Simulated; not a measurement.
**Single-point calculation, with input and output: GaHCl2O**

GaHCl2O, computed with PBE-QIDH/def2-SVP, RKS.

A bond length was changed on purpose from its optimised value.

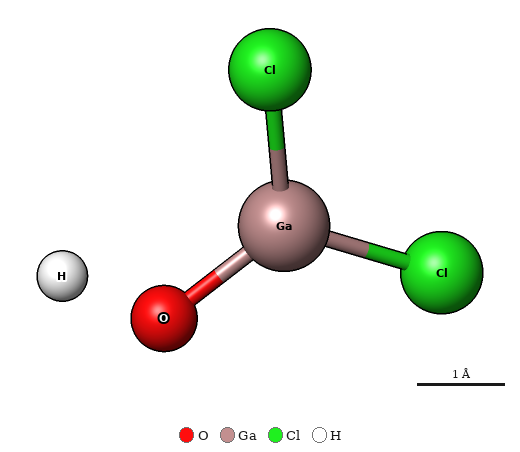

*The input geometry (ball-and-stick view, seen at a tilt). Sticks mark near contacts.*

### Input
```yaml
crystal:
  periodic: [false, false, false]
  atoms:
    - {symbol: O, position_ang: [0.589329, 1.113215, 0.491835]}
    - {symbol: Ga, position_ang: [0.453329, -0.635885, 0.302735]}
    - {symbol: Cl, position_ang: [1.834829, -1.876285, 1.303635]}
    - {symbol: Cl, position_ang: [-1.073071, -1.477685, -0.909865]}
    - {symbol: H, position_ang: [-0.415200, 1.837400, -0.246000]}
basis:
  gaussian: {orbitals: def2-SVP}
hamiltonian: {xc: {name: PBE-QIDH}}
correlation: {frozen_orbitals: {Cl: 5, Ga: 9, H: 0, O: 1}}
accuracy: high
output: {orbitals: {seedname: orbitals}}
```

Run on 1 thread of Arm Neoverse V1, 24 GiB of memory available, shared host.

Run as:
```bash
dft run in.yaml --threads 1 --pin off --max-ram 2610MiB --events-out events.jsonl --progress --plain --runs-dir runs
```

### What the program printed
```
Functional definition: PBE-QIDH
  name "PBE-QIDH"
  parameter a = 3^(-1/3)
  parameter c = 1/3
  exchange = (1 - a)*pbe_x + a*exact_x
  correlation = (1 - c)*pbe_c + c*(mp2_os + mp2_ss)
1680 factors; integrals over basis functions are off by at most 1.1e-8 eV
mean field evaluation 1: about -79427.6943 eV, gradient 4.4e1 eV
mean field evaluation 2: about -79427.7244 eV, gradient 4.4e1 eV
mean field evaluation 4: about -79431.8993 eV, gradient 3.9e0 eV
mean field evaluation 8: about -79431.9508 eV, gradient 5.2e-1 eV
mean field evaluation 16: about -79431.9515 eV, gradient 2.3e-4 eV
mean field -79431.95152553 eV, -2919.0703776527 hartree, gradient 4.7e-8 eV, S^2 0.000000; 0 other end points of the search recorded, 0 dependent functions left out
20 core orbitals not correlated: weight in the atoms' cores, before any rotation towards them, 1.000 or more for the frozen orbitals, at most 0.000 for the correlated occupied ones
reference -79431.95152655 eV, -2919.0703776902 hartree; 17, 17 occupied and 50, 50 virtual orbitals, 1680 factors
second order -21.01649706 eV of doubles, -0.00000000 eV of singles
Total energy: -79438.95702557 eV, -2919.3278250308 hartree
```

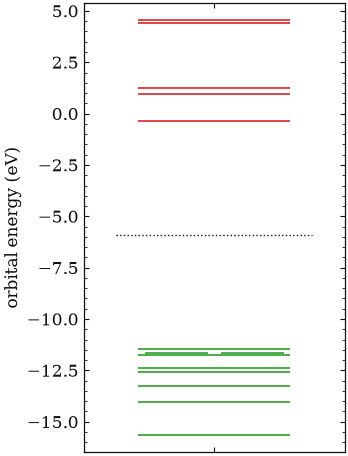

*Orbital energies near the frontier; the dotted line parts filled from empty levels, and levels within 0.02 eV of each other stand side by side.*

Highest filled −11.47 eV, lowest empty −0.36 eV, 11.11 eV apart.

### Key numbers

- outcome: converged
- total energy: −2919.327825 hartree
- SCF energy: −2919.070378 hartree
- basis functions: 87
- SCF solution under orbital rotations: stable
- HOMO: −11.47 eV
- LUMO: −0.36 eV
- wall time: 13 s
- peak memory: 0.3 GiB
